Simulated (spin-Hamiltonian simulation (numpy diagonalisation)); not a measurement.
# Angular dependence of the EPR lines of a phosphorus-centred radical

Each point is a computed resonance of a phosphorus-centred radical at 34 GHz for one direction of the field in the zy plane. Spin S = 1/2; g = 2.0010, 1.9992 and 1.9977 along x, y and z; A⊥(³¹P) = 829 MHz and A∥(³¹P) = 1468 MHz.

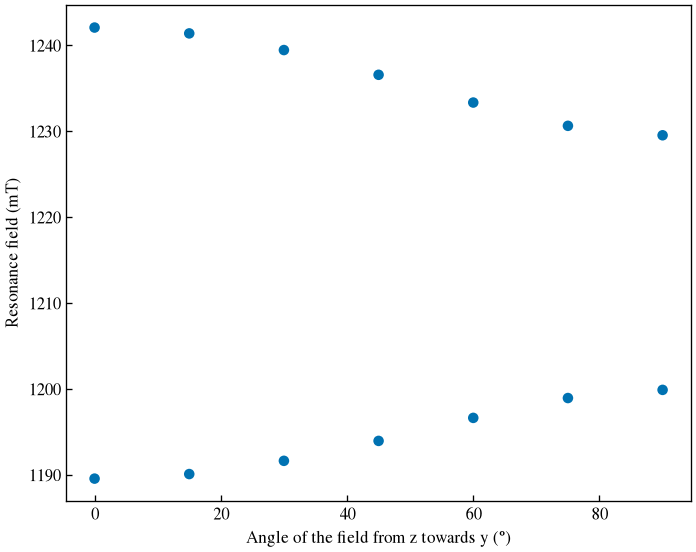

The ³¹P nucleus, with spin 1/2, splits the resonance into two. With the field along z the lines run from 1189.6 to 1242.1 mT, so |A| = g μ_B ΔB/h = 1470 MHz for a mean step of 52.51 mT. With the field along y the lines run from 1199.9 to 1229.5 mT, so |A| = g μ_B ΔB/h = 829 MHz for a mean step of 29.64 mT.
